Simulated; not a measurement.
# CH4F3InO (SMILES C[OH+][In-]([F])([F])[F]): what the fields show

```tsv
atom	x (Å)	y (Å)	z (Å)
C	0.5405	-1.2738	0.5841
F	-2.2232	-0.0193	-0.4551
F	-0.4117	1.7020	-2.7436
F	-0.2251	2.4384	0.5663
In	-0.8084	1.2530	-0.8969
O	0.8159	0.0300	0.0710
H	1.3695	-1.6019	1.2274
H	0.4684	-1.9502	-0.2762
H	-0.4121	-1.2955	1.1337
H	0.9692	0.6663	0.7922
```

Geometry: PBE0-D4/def2-SVP; core potentials replace the inner electrons of In.

Method: isolated molecule in a Gaussian basis; Kohn-Sham density functional theory, functional PBE0.

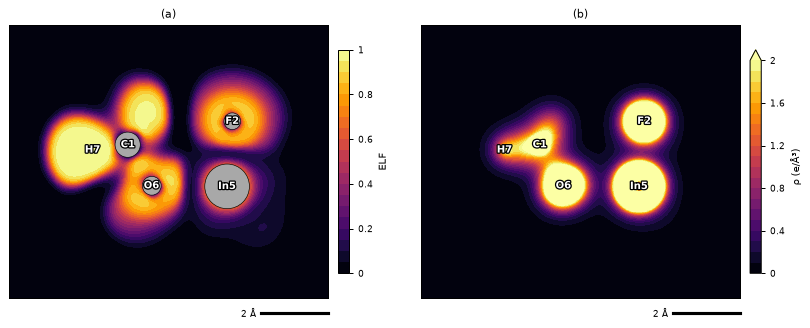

Figure 1. (a) ELF; (b) electron density on the plane of atoms F2, In5 and O6. Grey discs cover the atomic cores in the ELF map.

What do the fields say about this system?

Answer. The section cuts through C, F, In, O and H sites.
C–O (1.43 Å): ρ is about 1.9 e/Å³ halfway, with its minimum of 1.6 e/Å³ about 0.5 Å from C; the ELF peaks at about 0.90 between the atoms, as expected for a polar covalent bond.
In–F (1.95 Å): ρ at the midpoint is about 0.72 e/Å³; the ELF peaks at about 0.80 in the valence shell of F, 0.5 Å from its nucleus, and drops to about 0.10 between the two atoms.
In–O (2.25 Å): ρ is about 0.38 e/Å³ halfway; the ELF peaks at about 0.90 in the valence shell of O, 0.6 Å from its nucleus, and drops to about 0.10 between the two atoms.
C–H (1.10 Å): ρ at the midpoint is about 2 e/Å³; the ELF climbs to about 1 towards the hydrogen, as it does in any bond to H (a covalent bond by its length).
The ELF also peaks beside F2, away from the bonds: lone-pair regions.

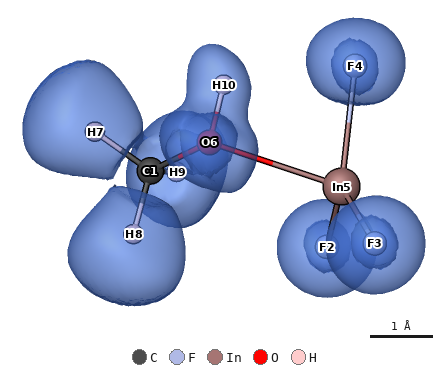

Figure 2. Isosurface of the ELF at 0.75 (blue), seen at a tilt. Only the valence region is drawn (cores and ρ < 0.01 e/Å³ removed).

What do the ELF domains correspond to?

Answer. The ELF exceeds this value in one region around a hydrogen nucleus, three regions wrapped around F (the valence shell of each), one joined region spread over several atoms (C, H), in which their bonds and any lone pairs are merged and one joined region spread over several atoms (H, O), in which their bonds and any lone pairs are merged.


 In–F (1.94 Å): the ELF peaks at about 0.85 in the valence shell of F, 0.6 Å from its nucleus, and drops to about 0.10 between the two atoms.

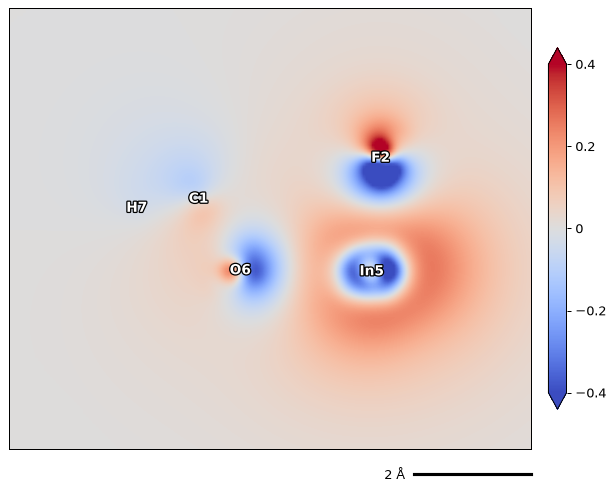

Figure 3. The LUMO on the plane of atoms F2, In5 and O6 (values in Å⁻³ᐟ²; the overall sign is arbitrary).

Describe this orbital and give its energy.

Answer. It lies mainly on In5 (about 60 %), F3 (about 10 %), F2 (about 10 %) and F4 (about 10 %). Its energy is −2.50 eV.

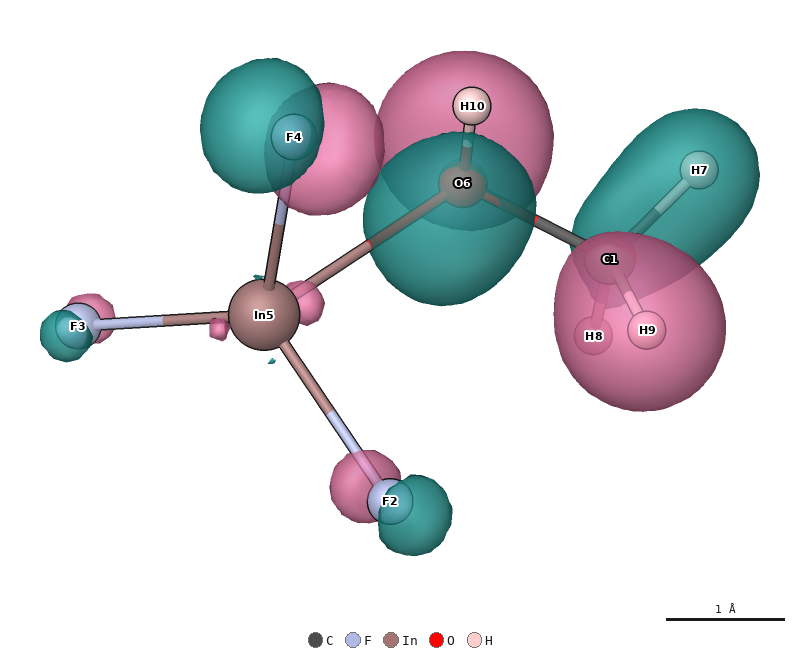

Figure 4. The HOMO at ±0.15 Å⁻³ᐟ² (teal and pink are the two phases), seen at an oblique angle.

Where does this orbital lie, and at what energy?

Answer. Its weight (Hirshfeld) is mainly on O6 (about 45 %), C1 (about 15 %), F4 (about 15 %) and H9 (about 10 %). Its energy is −10.16 eV.

The run behind this (10 atoms in its input) needed 7.5 s on 2 threads of Intel Xeon Platinum 8259CL (Skylake/Cascade Lake). Launch command: `dft run input.yaml --threads 2 --pin off --max-ram 5220MiB --events-out events.jsonl --progress --plain --runs-dir runs`. The host was shared with other jobs. The program was a development build.
